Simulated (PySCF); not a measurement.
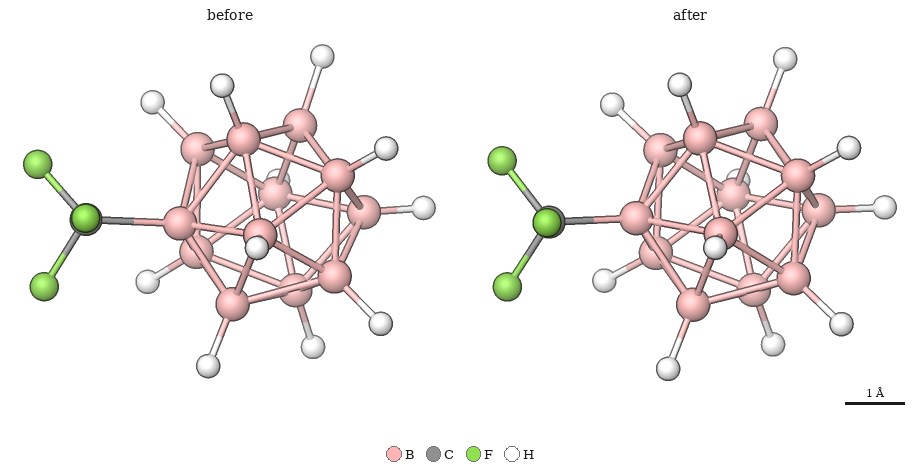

The structure of CH$_{11}$B$_{12}$F$_{3}$ (charge −2) before (left) and after (right) a relaxation, at one scale.

Style: ball-and-stick. Shown at a tilt.

The start comes from GFN2-xTB. Its atoms were then displaced at random by about 0.03 Å.

The calculation used PBE0-D3(BJ)/def2-SVP geometry optimisation, gas phase in PySCF 2.14.0, density-fitted response routines. 

**What changed between the two?**

After 18 geometry steps the energy has fallen by 24.7 kcal/mol. The atom that moves furthest after the best rigid fit is a B atom (0.11 Å). By element the largest moves are B 0.11 Å, F 0.10 Å, H 0.08 Å, C 0.08 Å. Near-neighbour distances that change, for instance: B–B 1.657 → 1.775 Å, B–H 1.105 → 1.219 Å, B–C 1.698 → 1.611 Å, B–B 1.694 → 1.779 Å. Bond angles that change, for instance: B–B–C 111.1° → 121.3°, B–C–F 123.4° → 114.4°, B–B–B 102.3° → 108.1°. The run took 32 min on 1 thread of Arm Neoverse N1, with other jobs on the host.

Limits of the set-up: the basis has no diffuse functions, which an anion needs.
